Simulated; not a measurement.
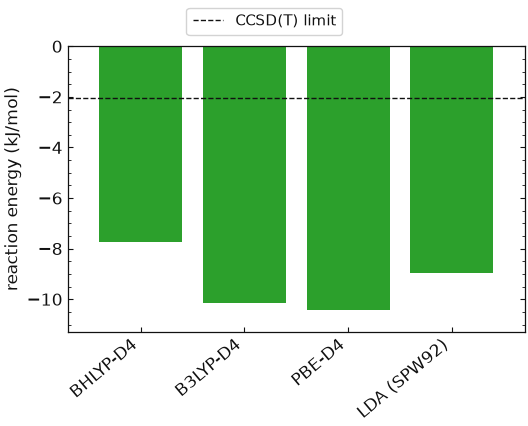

Electronic reaction energy of Ge₂NH₆F ([F][GeH2][NH][GeH3]) + H₂O (O) → GeH₃OF ([OH][GeH2][F]) + GeNH₅ ([NH2][GeH3]) (SMILES in brackets) at several levels (functionals in def2-TZVPP unless a basis is named), isolated molecules at PBE0-D4 triple-zeta geometries, minima by their frequencies, no zero-point or thermal terms. The line is frozen-core CCSD(T) at the basis limit (MP2 extrapolated from triple and quadruple zeta, plus CCSD(T) less MP2 in a smaller set).

> What range do the values span, the line included?

From −10.4 kJ/mol (PBE-D4) to −2.0 kJ/mol (CCSD(T) limit).

> Give the values.

| level | kJ/mol | less CCSD(T) limit |
| --- | --- | --- |
| BHLYP-D4 | −7.7 | −5.7 |
| B3LYP-D4 | −10.2 | −8.1 |
| PBE-D4 | −10.4 | −8.4 |
| LDA (SPW92) | −8.9 | −6.9 |
| CCSD(T) limit | −2.0 | 0.0 |

Known limits of this run: no scalar relativity up to krypton; outer-core shells are correlated without core-valence functions, which makes the correlated values less sure; one conformer of each flexible molecule.
